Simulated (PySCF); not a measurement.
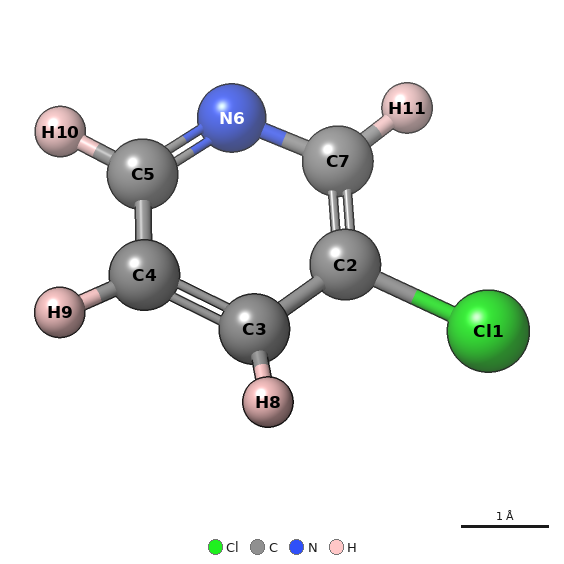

Orthographic view. Depth is shown by fading: the farther an atom, the more it takes the colour of the background. Geometry: a frame of a GFN2-xTB molecular-dynamics simulation, not a minimum.

Write a Z-matrix (Å, degrees) in the order of the atom numbers, with these reference atoms: 2 to 1; 3 to 2, 1; 4 to 3, 2, 1; 5 to 4, 3, 2; 6 to 5, 4, 3; 7 to 6, 5, 4; 8 to 3, 4, 5; 9 to 4, 5, 6; 10 to 5, 6, 7; 11 to 7, 6, 5.

```
Cl 
C    1   1.832
C    2   1.433   1   115.6
C    3   1.428   2   112.9   1  -177.6
C    4   1.363   3   116.0   2     1.6
N    5   1.317   4   127.1   3    -5.1
C    6   1.333   5   121.0   4     4.8
H    3   1.098   4   121.6   5   169.6
H    4   1.108   5   116.6   6  -176.3
H    5   1.106   6   111.7   7  -173.3
H    7   1.088   6   116.5   5  -177.8
```

Run time: the PBE0/pcSseg-1 NMR shielding run behind this (11 atoms in its input) needed 11 s (wall time) on one thread of Arm Neoverse V1, with a peak memory of 0.72 GiB. The host was shared, so the time is rough.
